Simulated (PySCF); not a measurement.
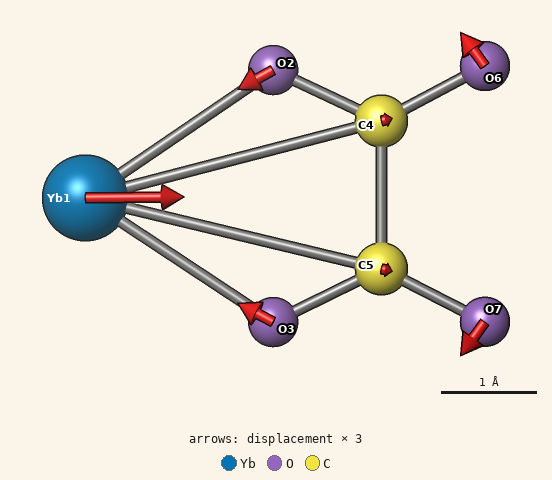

This is a relaxation of YbC2O4 (charge +1). The starting structure is drawn; red arrows show the displacements, 3 times their true length. The two geometries are superimposed by the best rigid fit.

The picture is a ball-and-stick view, seen face on.

Theory: RKS TPSS, Yb lcecp-1-SVP with ECP59, O def2-SVP, C def2-SVP; non-relativistic Hamiltonian with scalar-relativistic core potentials; density fitting in PySCF 2.14.0.

Input file:
```
mol = gto.M(atom='''
Yb     0.00000     0.00000    -1.05025
O      1.33000    -0.00000     0.94455
O     -1.33000     0.00000     0.94455
C      0.78000    -0.00000     2.09455
C     -0.78000     0.00000     2.09455
O      1.35000    -0.00000     3.19455
O     -1.35000     0.00000     3.19455''',
    basis={'Yb': 'lcecp-1-SVP', 'O': 'def2-SVP', 'C': 'def2-SVP'},
    ecp={'Yb': 'lcecp-1-SVP'},
    charge=1, spin=0)
mf = dft.RKS(mol, xc='TPSS')
mf.grids.atom_grid = (50, 194)  # f atoms: at least (60, 302), unpruned
mf = mf.density_fit()  # Yb AutoAux, O def2-universal-JKFIT, C def2-universal-JKFIT
mf.conv_tol = 1e-08; mf.max_cycle = 55
mf.kernel(dm0)
# quasi-Newton relaxation in Cartesian coordinates to a largest gradient under 0.00045 Eh/bohr, steps kept in the point group
```

Command:
```bash
OMP_NUM_THREADS=2 python run.py
```

**Atoms of which element are displaced furthest, and by how much?**

Ytterbium: up to 0.35 Å, against 0.15 Å for oxygen.

**What happened in the run?**

Yb1 moves most after the best rigid fit: 0.35 Å. Largest moves by element: Yb 0.35 Å, O 0.15 Å, C 0.04 Å. Some distances before and after: Yb1–O2 2.398 → 1.969 Å, Yb1–C4 3.240 → 2.940 Å, O2–C4 1.275 → 1.402 Å, C4–O6 1.239 → 1.186 Å. Bond angles that change, for instance: O2–Yb1–O3 67.4° → 79.6°, O2–Yb1–C5 47.6° → 55.4°, C5–C4–O6 117.4° → 125.1°. The energy falls by 258.1 kJ/mol in 8 geometry steps. The largest force component goes from 5.6 to 0.0033 eV/Å.

The PySCF run behind this (7 atoms in its input) took 1.7 min on 2 threads of Intel Xeon 6975P-C (Granite Rapids). The host was shared with other jobs, which can slow a run.
